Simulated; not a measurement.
**doublet SiSe−: levels of theory compared**

Aim: a comparison of 6 runs (UHF/STO-3G, U-r2SCAN/STO-3G, UB3LYP/STO-3G, UCAM-B3LYP/STO-3G, UPBE0/STO-3G, UCCSD/STO-3G) of doublet SiSe−. 

The calculation is run with an electronic-structure code.

## (1) Starting point

SiSe−: 2 atoms, total charge -1, spin state doublet. As SMILES of the parent species, `[Si][Se]`. Geometry: relaxed at PBE0-D4/def2-TZVP. That shape belongs to the parent species and isn't relaxed for this state.

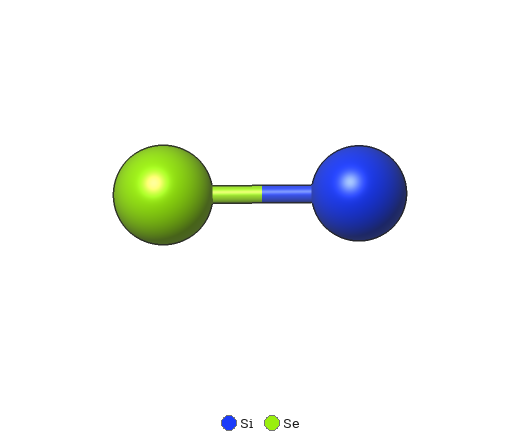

The structure, seen from a chosen angle (silicon blue, selenium green).

## (2) A single-point energy at UHF/STO-3G (run 1)

File molecule.yaml:

```yaml
crystal:
  periodic: [false, false, false]
  atoms:
    - symbol: Si
      position_ang: [0.000000, 0.000000, 0.031440]
    - symbol: Se
      position_ang: [-0.000000, -0.000000, 2.093090]
basis:
  gaussian:
    orbitals: STO-3G
total_charge: -1
magnetization:
  spin_polarized: true
  initial_magnetization: 1
hamiltonian:
  xc: hf
accuracy: high
```

On the command line:

```
$ dft run molecule.yaml --threads 1 --pin off --max-ram 3480MiB --events-out events.jsonl --progress --plain --runs-dir runs
```

Standard output:

```text
Warning: RAYON_NUM_THREADS=1 ignored (pool sized by the plan → 1); use --threads N
Functional definition: HF
  name "HF"
  exchange = exact_x
  correlation = 0
373 factors; integrals over basis functions are off by at most 7.3e-9 eV
mean field evaluation 1: about -72353.4770 eV, gradient 7.0e0 eV
mean field evaluation 2: about -72353.5096 eV, gradient 7.0e0 eV
mean field evaluation 4: about -72354.1010 eV, gradient 4.9e-1 eV
mean field evaluation 8: about -72354.1123 eV, gradient 6.3e-3 eV
mean field evaluation 16: about -72354.1077 eV, gradient 2.4e-1 eV
mean field -72354.11225993 eV, -2658.9645821736 hartree, gradient 1.1e-8 eV, S^2 0.758941; 0 other end points of the search recorded, 0 dependent functions left out
reference -72354.11225993 eV, -2658.9645821736 hartree; 25, 24 occupied and 2, 3 virtual orbitals, 373 factors
Total energy: -72354.11225993 eV, -2658.9645821736 hartree
```

It took 0.26 s on 1 thread of Arm Neoverse V1, shared host.

## (3) A single-point energy at U-r2SCAN/STO-3G (run 2)

File job.yaml:

```yaml
crystal:
  periodic: [false, false, false]
  atoms:
    - symbol: Si
      position_ang: [0.000000, 0.000000, 0.031440]
    - symbol: Se
      position_ang: [-0.000000, -0.000000, 2.093090]
basis:
  gaussian: {orbitals: STO-3G}
total_charge: -1
magnetization: {spin_polarized: true, initial_magnetization: 1}
hamiltonian: {xc: r2scan}
accuracy: high
```

On the command line:

```
$ dft run job.yaml --threads 1 --pin off --max-ram 3480MiB --events-out events.jsonl --progress --plain --runs-dir runs
```

Standard output:

```text
Warning: RAYON_NUM_THREADS=1 ignored (pool sized by the plan → 1); use --threads N
Functional definition: r2SCAN
  name "r2SCAN"
  parameter k0 = 0.174
  parameter k1 = 0.065
  parameter a1 = 4.9479
  exchange = r2scan_x(k0 = k0, k1 = k1, a1 = a1)
  correlation = r2scan_c
373 factors; integrals over basis functions are off by at most 7.3e-9 eV
mean field evaluation 1: about -72405.8437 eV, gradient 7.2e0 eV
mean field evaluation 2: about -72402.4375 eV, gradient 2.1e1 eV
mean field evaluation 4: about -72406.4126 eV, gradient 1.8e-1 eV
mean field evaluation 8: about -72406.3936 eV, gradient 8.7e-4 eV
mean field evaluation 16: about -72406.3936 eV, gradient 6.6e-8 eV
mean field -72406.39361058 eV, -2660.8858863724 hartree, gradient 5.7e-8 eV, S^2 0.752874; 1 other end points of the search recorded, 0 dependent functions left out
reference -72406.39361115 eV, -2660.8858863934 hartree; 25, 24 occupied and 2, 3 virtual orbitals, 373 factors
Total energy: -72406.39361115 eV, -2660.8858863934 hartree
```

Run time: 8.4 s. Hardware: 1 thread of Arm Neoverse V1, shared host; peak memory 0.2 GiB.

Runs 3 to 5 aren't shown in full; the table further down has their settings and results.

## (4) The energy at UCCSD/STO-3G (run 6)

File run.yaml:

```yaml
crystal:
  periodic: [false, false, false]
  atoms:
    - {symbol: Si, position_ang: [0.000000, 0.000000, 0.031440]}
    - {symbol: Se, position_ang: [-0.000000, -0.000000, 2.093090]}
basis:
  gaussian: {orbitals: STO-3G}
accuracy: high
correlation: {method: ccsd, frozen_orbitals: {Se: 9, Si: 5}}
scf: {omitted_lower_state_checks: [cluster_reference, increment]}
total_charge: -1
magnetization: {spin_polarized: true, initial_magnetization: 1}
```

On the command line:

```
$ dft run run.yaml --threads 1 --pin off --max-ram 3480MiB --events-out events.jsonl --progress --plain --runs-dir runs
```

Standard output:

```text
Warning: RAYON_NUM_THREADS=1 ignored (pool sized by the plan → 1); use --threads N
[... 12 lines left out ...]
14 core orbitals not correlated: weight in the atoms' cores, before any rotation towards them, 1.000 or more for the frozen orbitals, at most 0.000 for the correlated occupied ones
[... 24 lines left out ...]
Total energy: -72355.27837147 eV, -2659.0074359823 hartree
Checks for a lower state left out: cluster_reference, increment
```

Run time: 0.58 s. Hardware: 1 thread of Arm Neoverse V1, shared host.

## (5) The series

```csv
run,level,frozen core orbitals,energy (Eh),⟨S²⟩,wall time
1,UHF/STO-3G,–,-2658.964582,0.759,0.26 s
2,U-r2SCAN/STO-3G,–,-2660.885886,0.753,8.4 s
3,UB3LYP/STO-3G,–,-2660.808509,0.752,2.9 s
4,UCAM-B3LYP/STO-3G,–,-2660.860324,0.753,2.4 s
5,UPBE0/STO-3G,–,-2660.495004,0.753,2 s
6,UCCSD/STO-3G,14,-2659.007436,0.759,0.58 s
```

## (6) Results

| quantity | value |
| --- | --- |
| run 6: total energy | -2659.00744 Eh |
| run 6: correlation energy (14 core orbitals frozen) | -42.9 mEh |
| run 6: ⟨S²⟩ of the reference determinant | 0.759 |
| run 6: T1 diagnostic | 0.018 |

In words: Totals of different functionals can't be ranked against each other. In runs 1, 2, 3, 4, 5, 6 the basis is minimal, so the values are rough and little correlation energy is caught. All runs together took 16 s, the longest 8.4 s.
